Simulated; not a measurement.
**Geometry relaxation of C45H28 (part 1 of 3)**

C45H28 (73 atoms in the cell), computed with DFT, PBEsol, PAW, plane waves.

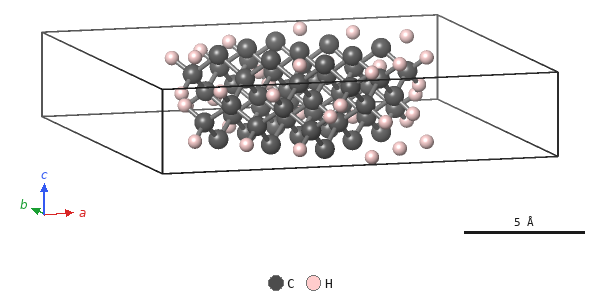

The structure as given in the input (ball-and-stick view of the cell of the calculation, with the vacuum cut short, seen slightly off an axis).

## Results in brief

| quantity | value |
| --- | --- |
| outcome | converged |
| electrons treated | 208 |
| free energy | −11541.1343 eV |
| Fermi energy | 0.758 eV |
| largest force (length of the vector) at the end | 0.024 eV/Å |
| hardware | 7 threads of Arm Neoverse-V2, shared host |
| wall time | 2.3 min (CPU time 15 min) |
| peak memory | 3.9 GiB |

## Input
```yaml
crystal:
  lattice:
    - [20.200000, 0.000000, 0.000000]
    - [0.000000, 20.200000, 0.000000]
    - [0.000000, 0.000000, 3.553803]
  atoms:
    - { symbol: C, position: [0.323843, 0.499126, 0.011180] }
    - { symbol: C, position: [0.499853, 0.323533, 0.993453] }
    - { symbol: C, position: [0.498609, 0.498757, 0.008107] }
    - { symbol: C, position: [0.500940, 0.676093, 0.985979] }
    - { symbol: C, position: [0.675248, 0.500625, 0.008104] }
    - { symbol: C, position: [0.367459, 0.368530, 0.260436] }
    - { symbol: C, position: [0.368641, 0.544173, 0.256461] }
    - { symbol: C, position: [0.542838, 0.369191, 0.261205] }
    - { symbol: C, position: [0.543423, 0.544130, 0.253979] }
    - { symbol: C, position: [0.544525, 0.720806, 0.245006] }
    - { symbol: C, position: [0.718534, 0.542453, 0.251835] }
    - { symbol: C, position: [0.410727, 0.412638, 0.996433] }
    - { symbol: C, position: [0.412391, 0.588329, 0.994961] }
    - { symbol: C, position: [0.586526, 0.412214, 0.004771] }
    - { symbol: C, position: [0.589058, 0.586503, 0.003467] }
    - { symbol: C, position: [0.280167, 0.455088, 0.255592] }
    - { symbol: C, position: [0.457949, 0.281555, 0.255482] }
    - { symbol: C, position: [0.457870, 0.456273, 0.258190] }
    - { symbol: C, position: [0.455722, 0.630439, 0.259349] }
    - { symbol: C, position: [0.630349, 0.456684, 0.238791] }
    - { symbol: C, position: [0.631897, 0.632099, 0.254072] }
    - { symbol: C, position: [0.411211, 0.323458, 0.500223] }
    - { symbol: C, position: [0.410831, 0.499942, 0.502733] }
    - { symbol: C, position: [0.411433, 0.676697, 0.495922] }
    - { symbol: C, position: [0.588300, 0.324285, 0.495211] }
    - { symbol: C, position: [0.588712, 0.501308, 0.497476] }
    - { symbol: C, position: [0.587929, 0.676504, 0.502639] }
    - { symbol: C, position: [0.282217, 0.544476, 0.756563] }
    - { symbol: C, position: [0.457573, 0.368196, 0.746582] }
    - { symbol: C, position: [0.456297, 0.545179, 0.745447] }
    - { symbol: C, position: [0.457328, 0.720909, 0.746270] }
    - { symbol: C, position: [0.632420, 0.369578, 0.759623] }
    - { symbol: C, position: [0.630978, 0.546274, 0.753722] }
    - { symbol: C, position: [0.325543, 0.412790, 0.484136] }
    - { symbol: C, position: [0.323625, 0.588268, 0.509307] }
    - { symbol: C, position: [0.501550, 0.413115, 0.501498] }
    - { symbol: C, position: [0.501016, 0.586922, 0.491265] }
    - { symbol: C, position: [0.676535, 0.413371, 0.506695] }
    - { symbol: C, position: [0.676114, 0.587012, 0.497673] }
    - { symbol: C, position: [0.368176, 0.455692, 0.755115] }
    - { symbol: C, position: [0.366716, 0.631073, 0.753609] }
    - { symbol: C, position: [0.542201, 0.279674, 0.753193] }
    - { symbol: C, position: [0.544785, 0.454754, 0.756198] }
    - { symbol: C, position: [0.544392, 0.630527, 0.744967] }
    - { symbol: C, position: [0.718748, 0.457629, 0.756818] }
    - { symbol: H, position: [0.334643, 0.334054, 0.072696] }
    - { symbol: H, position: [0.510284, 0.754545, 0.433081] }
    - { symbol: H, position: [0.576695, 0.752064, 0.057908] }
    - { symbol: H, position: [0.752457, 0.510801, 0.428403] }
    - { symbol: H, position: [0.753383, 0.575934, 0.067504] }
    - { symbol: H, position: [0.250275, 0.423028, 0.061555] }
    - { symbol: H, position: [0.248235, 0.488787, 0.438060] }
    - { symbol: H, position: [0.423320, 0.247626, 0.061049] }
    - { symbol: H, position: [0.489124, 0.248213, 0.436803] }
    - { symbol: H, position: [0.664007, 0.663625, 0.065754] }
    - { symbol: H, position: [0.378951, 0.290992, 0.683724] }
    - { symbol: H, position: [0.378183, 0.708371, 0.308904] }
    - { symbol: H, position: [0.621223, 0.290782, 0.305954] }
    - { symbol: H, position: [0.622114, 0.706553, 0.684406] }
    - { symbol: H, position: [0.247803, 0.510005, 0.561922] }
    - { symbol: H, position: [0.247060, 0.576144, 0.930423] }
    - { symbol: H, position: [0.423822, 0.752478, 0.939760] }
    - { symbol: H, position: [0.488544, 0.753818, 0.567338] }
    - { symbol: H, position: [0.665121, 0.334577, 0.949239] }
    - { symbol: H, position: [0.291935, 0.378440, 0.678478] }
    - { symbol: H, position: [0.292090, 0.620290, 0.322882] }
    - { symbol: H, position: [0.707401, 0.380334, 0.314134] }
    - { symbol: H, position: [0.708459, 0.620398, 0.684293] }
    - { symbol: H, position: [0.335611, 0.664494, 0.928024] }
    - { symbol: H, position: [0.510966, 0.246901, 0.566138] }
    - { symbol: H, position: [0.578075, 0.246091, 0.937617] }
    - { symbol: H, position: [0.750245, 0.424278, 0.937491] }
    - { symbol: H, position: [0.752841, 0.487470, 0.562672] }
kpoints:
  mp_grid: { grid: [1, 1, 6] }
hamiltonian:
  xc: pbesol
scf:
  occupations: { method: fermi_dirac, width: 0.01 }
relax:
  f_tol: 0.03
  max_steps: 80
  escape_saddle: false
  adjacent_minimum: "off"
output:
  forces: true
  eigenvalues: true
  populations: true
```

## The program's output
```
Pseudopotentials: kind: paw
Functional definition: PBEsol
  exchange = pbesol_x
  correlation = pbesol_c
Crystal: 73 atoms, lattice volume = 1450.094 Å³
Basis set: ecut = 420 eV, 28203 PW (Γ), exchange–correlation on 288×288×48 points (8 copies of the dense FFT grid, shifted against one another)
Bands: 177, of which v1, the nominal top of the filled ones, is band 104 counted from 1 (103 counted from 0)
Symmetry: 1 space group operations
Space group: P1 (ITA 1), of the structure as read, at distance tolerance 1.1e-4 Å
k-points: 4 of 6 (time reversal used)
Non-local potential: C, projectors of the file, l = 0: 2, l = 1: 2, l = 2: 1
Non-local potential: H, projectors of the file, l = 0: 2, l = 1: 1
PAW form: soft (Blöchl's): semilocal exchange-correlation on the pseudo side does not see the compensation charge
PAW frozen core: C, regenerated for the run's functional, and the local potential with it (the file was generated under x = pbe(κ = 0.804, μ = 0.2195149727645171), c = pbe(β = 0.06672455060314922))
PAW one-centre angular grid: C, 110 points (default); XC on 64 Gauss nodes
PAW one-centre angular grid: H, 110 points (default); XC on 64 Gauss nodes
Initial density: superposition of atomic densities (neutral atoms: chi_scale 0, normalization atom), corrected by the library's trained network
Initial wavefunctions: pseudopotential atomic-orbital guess
Functional: x = pbesol(κ = 0.804, μ = 0.12345679012345678), c = pbesol(β = 0.046)
SCF iter   1: F=—  HF=-11524.613690 eV  |F-HF|=—  |Δ(HF+E_count)|=         —  Δρ=6.35e-3  dr2=9.13e-1  ethr=1.77e-3  ⟨swp⟩=8.8  Hψ=4283  notcnv=0  defer=175
preconditioner: auto → Resta (q_TF=auto, 1.974 Å⁻¹)  ε∞=1.9  [insulator: Δε(μ)=3.014 eV  Ē_g=15.104 eV  σ=0.010 eV  W_gap=1.00  n_scr=170 (ndim 8)  ℏωp=14.1 eV  f_vac=0.687  D(μ)=0.00/eV (n_scr^D=0)  ε∞_Penn≈1.9  vacuum switching on, ρ_ref=1.7e-2 e/Å³]
SCF iter   2: F=—  HF=-11524.416816 eV  |F-HF|=—  |Δ(HF+E_count)|=   1.97e-1  Δρ=3.38e-3  dr2=1.30e-1  ethr=4.39e-4  ⟨swp⟩=2.0  Hψ=996  notcnv=0  defer=263
SCF iter   3: F=—  HF=-11524.408604 eV  |F-HF|=—  |Δ(HF+E_count)|=   8.21e-3  Δρ=1.36e-3  dr2=2.76e-2  ethr=6.24e-5  ⟨swp⟩=3.0  Hψ=746  notcnv=0  defer=263
SCF iter   4: F=—  HF=-11524.410586 eV  |F-HF|=—  |Δ(HF+E_count)|=   1.98e-3  Δρ=3.69e-4  dr2=5.04e-3  ethr=1.33e-5  ⟨swp⟩=3.2  Hψ=837  notcnv=0  defer=263
SCF iter   5: F=—  HF=-11524.410627 eV  |F-HF|=—  |Δ(HF+E_count)|=   4.01e-5  Δρ=1.20e-4  dr2=2.65e-4  ethr=2.42e-6  ⟨swp⟩=3.0  Hψ=1094  notcnv=0  defer=263
SCF iter   6: F=-11524.410746 eV  HF=-11524.410725 eV  |F-HF|=2.06e-5  |Δ(HF+E_count)|=   9.87e-5  Δρ=4.07e-5  dr2=1.84e-5  ethr=1.08e-8  ⟨swp⟩=34.2  Hψ=7260  notcnv=0
SCF 1 converged in 6 iterations: F = -11524.410746 eV  dr2 = 1.84e-5
  greatest PAW one-centre occupation: 0.662 electrons in one spin orbital (limit 2), on the C atom at site 15 (counted from 0), in its partial waves of l = 0
relax step   1: F+E_penalty+E_count = -11524.41074595 eV  Δ(F+E_penalty+E_count) = +0.000e0 eV  max|allowed force component| = 1.199e1 eV/Å  Δτ_max = 0.0000 Å  (6 SCF iters, dr2 threshold 2.25e-5 eV, accepted)
Initial density: handed on by an earlier stage of this run
Initial wavefunctions: those handed on with the density
iter 1 solved again at ethr=1.02e-3 eV; its pass at ethr=3.10e-3 eV (dr2=2.12e0 eV) is discarded
SCF iter   1: F=—  HF=-11536.265143 eV  |F-HF|=—  |Δ(HF+E_count)|=         —  Δρ=1.63e-2  dr2=2.19e0  ethr=1.02e-3  ⟨swp⟩=1.0  Hψ=2761  notcnv=0  defer=261
preconditioner: auto → Resta (q_TF=auto, 1.974 Å⁻¹)  ε∞=1.9  [insulator: Δε(μ)=3.031 eV  Ē_g=14.944 eV  σ=0.010 eV  W_gap=1.00  n_scr=170 (ndim 8)  ℏωp=14.1 eV  f_vac=0.696  D(μ)=0.00/eV (n_scr^D=0)  ε∞_Penn≈1.9  vacuum switching on, ρ_ref=1.6e-2 e/Å³]
SCF iter   2: F=—  HF=-11535.707345 eV  |F-HF|=—  |Δ(HF+E_count)|=   5.58e-1  Δρ=6.91e-3  dr2=2.88e-1  ethr=1.02e-3  ⟨swp⟩=2.0  Hψ=747  notcnv=0  defer=261
SCF iter   3: F=—  HF=-11535.673364 eV  |F-HF|=—  |Δ(HF+E_count)|=   3.40e-2  Δρ=1.87e-3  dr2=3.51e-2  ethr=1.38e-4  ⟨swp⟩=2.0  Hψ=894  notcnv=0  defer=276
SCF iter   4: F=—  HF=-11535.670876 eV  |F-HF|=—  |Δ(HF+E_count)|=   2.49e-3  Δρ=4.35e-4  dr2=3.82e-3  ethr=1.69e-5  ⟨swp⟩=2.5  Hψ=1065  notcnv=0  defer=276
SCF iter   5: F=—  HF=-11535.670704 eV  |F-HF|=—  |Δ(HF+E_count)|=   1.73e-4  Δρ=1.44e-4  dr2=3.95e-4  ethr=1.84e-6  ⟨swp⟩=2.0  Hψ=922  notcnv=0  defer=276
SCF iter   6: F=-11535.670717 eV  HF=-11535.670711 eV  |F-HF|=6.33e-6  |Δ(HF+E_count)|=   7.35e-6  Δρ=3.70e-5  dr2=1.74e-5  ethr=4.81e-8  ⟨swp⟩=22.8  Hψ=5647  notcnv=0
SCF 2 converged in 6 iterations: F = -11535.670717 eV  dr2 = 1.74e-5
  greatest PAW one-centre occupation: 0.656 electrons in one spin orbital (limit 2), on the C atom at site 15 (counted from 0), in its partial waves of l = 0
relax step   2: F+E_penalty+E_count = -11535.67071743 eV  Δ(F+E_penalty+E_count) = -1.126e1 eV  max|allowed force component| = 4.687e0 eV/Å  Δτ_max = 0.1861 Å  (6 SCF iters, dr2 threshold 1.00e-4 eV, accepted)
iter 1 solved again at ethr=4.11e-4 eV; its pass at ethr=3.10e-3 eV (dr2=8.54e-1 eV) is discarded
SCF iter   1: F=—  HF=-11540.191360 eV  |F-HF|=—  |Δ(HF+E_count)|=         —  Δρ=1.05e-2  dr2=8.72e-1  ethr=4.11e-4  ⟨swp⟩=2.0  Hψ=2763  notcnv=0  defer=268
preconditioner: auto → Resta (q_TF=auto, 1.974 Å⁻¹)  ε∞=1.9  [insulator: Δε(μ)=3.116 eV  Ē_g=15.010 eV  σ=0.010 eV  W_gap=1.00  n_scr=170 (ndim 8)  ℏωp=14.1 eV  f_vac=0.696  D(μ)=0.00/eV (n_scr^D=0)  ε∞_Penn≈1.9  vacuum switching on, ρ_ref=1.6e-2 e/Å³]
SCF iter   2: F=—  HF=-11539.982189 eV  |F-HF|=—  |Δ(HF+E_count)|=   2.09e-1  Δρ=4.81e-3  dr2=1.37e-1  ethr=4.11e-4  ⟨swp⟩=2.0  Hψ=789  notcnv=0  defer=268
relax step   3: F+E_penalty+E_count = -11539.96054979 eV  Δ(F+E_penalty+E_count) = -4.290e0 eV  max|allowed force component| = 1.259e0 eV/Å  Δτ_max = 0.2000 Å  (6 SCF iters, dr2 threshold 1.00e-4 eV, accepted)
preconditioner: auto → Resta (q_TF=auto, 1.974 Å⁻¹)  ε∞=1.9  [insulator: Δε(μ)=3.008 eV  Ē_g=14.901 eV  σ=0.010 eV  W_gap=1.00  n_scr=170 (ndim 8)  ℏωp=14.1 eV  f_vac=0.694  D(μ)=0.00/eV (n_scr^D=0)  ε∞_Penn≈1.9  vacuum switching on, ρ_ref=1.6e-2 e/Å³]
SCF iter   5: F=—  HF=-11541.083753 eV  |F-HF|=—  |Δ(HF+E_count)|=   1.61e-5  Δρ=6.52e-5  dr2=1.16e-4  ethr=3.80e-7  ⟨swp⟩=2.5  Hψ=896  notcnv=0  defer=266
SCF iter   6: F=-11541.083748 eV  HF=-11541.083745 eV  |F-HF|=3.43e-6  |Δ(HF+E_count)|=   7.84e-6  Δρ=1.88e-5  dr2=3.99e-6  ethr=4.81e-8  ⟨swp⟩=18.5  Hψ=5119  notcnv=0
SCF 4 converged in 6 iterations: F = -11541.083748 eV  dr2 = 3.99e-6
  greatest PAW one-centre occupation: 0.656 electrons in one spin orbital (limit 2), on the C atom at site 41 (counted from 0), in its partial waves of l = 0
relax step   4: F+E_penalty+E_count = -11541.08374846 eV  Δ(F+E_penalty+E_count) = -1.123e0 eV  max|allowed force component| = 1.499e-1 eV/Å  Δτ_max = 0.2000 Å  (6 SCF iters, dr2 threshold 1.00e-4 eV, accepted)
SCF iter   1: F=—  HF=-11541.135967 eV  |F-HF|=—  |Δ(HF+E_count)|=         —  Δρ=2.21e-3  dr2=3.04e-2  ethr=1.65e-4  ⟨swp⟩=3.2  Hψ=1312  notcnv=0  defer=266
preconditioner: auto → Resta (q_TF=auto, 1.974 Å⁻¹)  ε∞=1.9  [insulator: Δε(μ)=3.062 eV  Ē_g=14.955 eV  σ=0.010 eV  W_gap=1.00  n_scr=170 (ndim 8)  ℏωp=14.1 eV  f_vac=0.696  D(μ)=0.00/eV (n_scr^D=0)  ε∞_Penn≈1.9  vacuum switching on, ρ_ref=1.6e-2 e/Å³]
SCF iter   2: F=—  HF=-11541.129800 eV  |F-HF|=—  |Δ(HF+E_count)|=   6.17e-3  Δρ=1.03e-3  dr2=5.48e-3  ethr=1.46e-5  ⟨swp⟩=2.0  Hψ=1108  notcnv=0  defer=266
SCF iter   3: F=—  HF=-11541.129458 eV  |F-HF|=—  |Δ(HF+E_count)|=   3.41e-4  Δρ=1.94e-4  dr2=4.93e-4  ethr=2.63e-6  ⟨swp⟩=2.8  Hψ=786  notcnv=0  defer=266
SCF iter   4: F=—  HF=-11541.129779 eV  |F-HF|=—  |Δ(HF+E_count)|=   3.21e-4  Δρ=3.80e-5  dr2=2.77e-5  ethr=2.37e-7  ⟨swp⟩=2.0  Hψ=779  notcnv=0  defer=266
SCF iter   5: F=—  HF=-11541.129780 eV  |F-HF|=—  |Δ(HF+E_count)|=   1.17e-6  Δρ=1.31e-5  dr2=5.00e-6  ethr=1.33e-8  ⟨swp⟩=2.0  Hψ=828  notcnv=0  defer=266
SCF iter   6: F=-11541.129780 eV  HF=-11541.129780 eV  |F-HF|=1.15e-7  |Δ(HF+E_count)|=   2.16e-7  Δρ=3.62e-6  dr2=1.80e-7  ethr=6.75e-10  ⟨swp⟩=17.5  Hψ=4663  notcnv=0
SCF 5 converged in 6 iterations: F = -11541.129780 eV  dr2 = 1.80e-7
  greatest PAW one-centre occupation: 0.656 electrons in one spin orbital (limit 2), on the C atom at site 44 (counted from 0), in its partial waves of l = 0
relax step   5: F+E_penalty+E_count = -11541.12977999 eV  Δ(F+E_penalty+E_count) = -4.603e-2 eV  max|allowed force component| = 6.184e-2 eV/Å  Δτ_max = 0.0347 Å  (6 SCF iters, dr2 threshold 1.40e-6 eV, accepted)
SCF iter   1: F=—  HF=-11541.135712 eV  |F-HF|=—  |Δ(HF+E_count)|=         —  Δρ=1.08e-3  dr2=7.49e-3  ethr=2.86e-5  ⟨swp⟩=3.2  Hψ=1312  notcnv=0  defer=266
preconditioner: auto → Resta (q_TF=auto, 1.974 Å⁻¹)  ε∞=1.9  [insulator: Δε(μ)=3.050 eV  Ē_g=14.957 eV  σ=0.010 eV  W_gap=1.00  n_scr=170 (ndim 8)  ℏωp=14.1 eV  f_vac=0.696  D(μ)=0.00/eV (n_scr^D=0)  ε∞_Penn≈1.9  vacuum switching on, ρ_ref=1.6e-2 e/Å³]
SCF iter   2: F=—  HF=-11541.134079 eV  |F-HF|=—  |Δ(HF+E_count)|=   1.63e-3  Δρ=5.00e-4  dr2=1.32e-3  ethr=3.60e-6  ⟨swp⟩=2.0  Hψ=1068  notcnv=0  defer=266
SCF iter   3: F=—  HF=-11541.133930 eV  |F-HF|=—  |Δ(HF+E_count)|=   1.49e-4  Δρ=7.32e-5  dr2=5.01e-5  ethr=6.37e-7  ⟨swp⟩=2.0  Hψ=799  notcnv=0  defer=266
SCF iter   4: F=—  HF=-11541.134318 eV  |F-HF|=—  |Δ(HF+E_count)|=   3.87e-4  Δρ=1.78e-5  dr2=4.76e-6  ethr=2.41e-8  ⟨swp⟩=2.0  Hψ=831  notcnv=0  defer=266
SCF iter   5: F=—  HF=-11541.134318 eV  |F-HF|=—  |Δ(HF+E_count)|=   8.42e-8  Δρ=3.93e-6  dr2=4.68e-7  ethr=2.29e-9  ⟨swp⟩=2.2  Hψ=776  notcnv=0  defer=266
SCF iter   6: F=-11541.134318 eV  HF=-11541.134318 eV  |F-HF|=1.00e-8  |Δ(HF+E_count)|=   6.14e-9  Δρ=1.42e-6  dr2=4.86e-8  ethr=4.81e-11  ⟨swp⟩=15.5  Hψ=4512  notcnv=0
SCF 6 converged in 6 iterations: F = -11541.134318 eV  dr2 = 4.86e-8
relax step   6: F+E_penalty+E_count = -11541.13431773 eV  Δ(F+E_penalty+E_count) = -4.538e-3 eV  max|allowed force component| = 1.620e-2 eV/Å  Δτ_max = 0.0151 Å  (6 SCF iters, accepted)
```

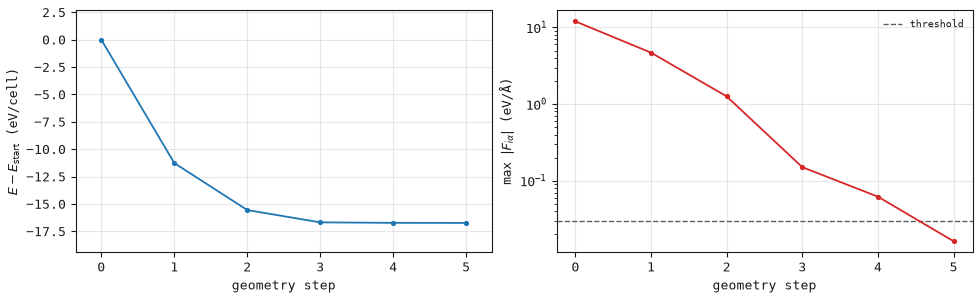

Progress of the relaxation, step by step (the first geometry is step 0 here and step 1 in the log).

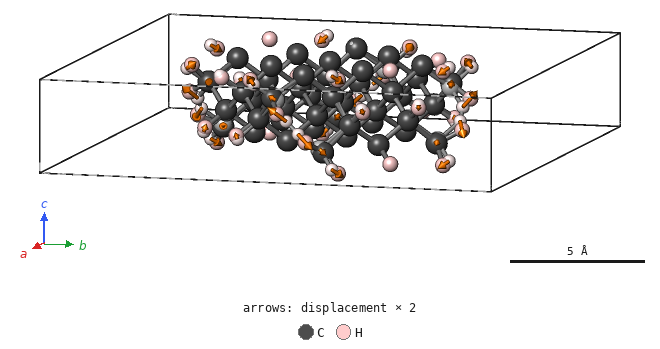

Start (faint) and end (solid) with the displacements as orange arrows, magnified 2 times (ball-and-stick view of the cell of the calculation, with the vacuum cut short (origin shifted), seen slightly off an axis). After 5 geometry steps the energy has fallen by 16.724 eV per cell of the calculation. Largest force component: 12 eV/Å at the start, 0.016 eV/Å at the end. H60 moves most: 0.52 Å. By element the largest moves are H 0.52 Å, C 0.20 Å. The cell doesn't change. Among the contacts that change: H52–H60 0.614 → 1.525 Å, H54–H70 0.638 → 1.525 Å, H47–H63 0.649 → 1.525 Å, H49–H73 0.671 → 1.525 Å. Near contacts open: H47–H63 (0.65 → 1.53 Å), H49–H73 (0.67 → 1.53 Å), H52–H60 (0.61 → 1.53 Å), H54–H70 (0.64 → 1.53 Å). Among the angles that change: H51–C16–H52 112.9° → 102.8°, C8–C2–C17 105.2° → 113.6°, H47–C10–H48 110.5° → 102.8°. (Atoms are counted from 1 in the order of the input.)

```
SCF converged after 6 iterations
Free energy (F): -11541.134318 eV
Harris-Foulkes:  -11541.134318 eV  (|F-HF|=1.00e-8)
Internal energy: -11541.134318 eV  (E = F + TS)
E sigma→0 (E₀):  -11541.134318 eV
Fermi energy:    0.757603 eV
--- Per-component energies (eV) ---
  E_band       = -1784.082291
  E_kinetic    = 4545.564123
  E_local      = -144518.957195  (includes V_loc(G=0)·N_el)
  E_nonlocal   = 1256.101368
  E_hartree    = 70148.320351
  E_xc         = -2427.146375
  E_vxc        = -3035.430900  (∫ρ·V_xc dr)
  E_paw        = -4308.073553  (= ΣΔE_a)
  E_vpaw       = -327.907907  (= ΣTr[D̂ρ^β])
  E_aug_tail   = -0.037701  (compensation charges beyond the density's cutoff)
  E_ewald      = 63762.145140
  E_core_change = 0.949523  (= ΣΔE_core)
  E_smearing   = -0.000000  (= −TS)
  E_closure    = 0.000000  (closes the sum)
  Σ components = -11541.134318   (vs F -11541.134318, Δ=0.00e0)
--- Forces (eV/Å), atoms counted from 1 ---
  atom   1  C     -0.00384619    -0.00024550    -0.00069068
  atom   2  C      0.00016953    -0.00379960     0.00002193
  atom   3  C     -0.00029350    -0.00027101     0.00020243
  atom   4  C     -0.00019169     0.00372843     0.00029013
  atom   5  C      0.00336802     0.00012552    -0.00024540
  atom   6  C      0.00132790     0.00103255     0.00278980
  atom   7  C     -0.00176326    -0.00020421     0.00076626
  atom   8  C     -0.00023187    -0.00183280     0.00081465
  atom   9  C     -0.00060305    -0.00047718    -0.00088859
  atom  10  C     -0.00810237    -0.01247800     0.00375722
  atom  11  C     -0.01318597    -0.00805577     0.00459239
  atom  12  C      0.00271178     0.00332433     0.00240103
  atom  13  C      0.00337061    -0.00285151    -0.00287520
  atom  14  C     -0.00322169     0.00303585    -0.00270171
  atom  15  C     -0.00250621    -0.00345087     0.00260590
  atom  16  C      0.01313272     0.00863329     0.00496440
  atom  17  C      0.00821194     0.01288075     0.00359535
  atom  18  C      0.00096984     0.00081729    -0.00117212
  atom  19  C      0.00032490     0.00185410     0.00081034
  atom  20  C      0.00187581     0.00059200     0.00025591
  atom  21  C     -0.00119476    -0.00108064     0.00317513
  atom  22  C      0.00362234    -0.00305938    -0.00047959
  atom  23  C      0.00215585     0.00021971    -0.00001472
  atom  24  C      0.00324187     0.00277512     0.00049802
  atom  25  C     -0.00328115    -0.00291303     0.00053829
  atom  26  C     -0.00214327    -0.00000551    -0.00014536
  atom  27  C     -0.00352844     0.00271558    -0.00076456
  atom  28  C      0.01274644    -0.00864853    -0.00358176
  atom  29  C     -0.00004687    -0.00221579    -0.00040870
  atom  30  C      0.00024387    -0.00072484     0.00116940
  atom  31  C      0.00831409    -0.01335311    -0.00429177
  atom  32  C     -0.00105064     0.00090090    -0.00281929
  atom  33  C      0.00164084    -0.00032639    -0.00044556
  atom  34  C     -0.00302555     0.00305645    -0.00070814
  atom  35  C     -0.00291720    -0.00353929     0.00062277
  atom  36  C      0.00000790     0.00235712    -0.00004086
  atom  37  C      0.00001493    -0.00240875    -0.00033965
  atom  38  C      0.00276771     0.00313198     0.00070237
  atom  39  C      0.00261790    -0.00320362    -0.00067274
  atom  40  C     -0.00136640     0.00049400    -0.00045493
  atom  41  C      0.00110396    -0.00130072    -0.00294482
  atom  42  C     -0.00832247     0.01348493    -0.00407375
  atom  43  C     -0.00044615     0.00031569     0.00112147
  atom  44  C     -0.00008669     0.00239930    -0.00045049
  atom  45  C     -0.01251718     0.00785151    -0.00410266
  atom  46  H     -0.00010331     0.00085812     0.00140665
  atom  47  H     -0.01288827     0.01217100     0.01557608
```
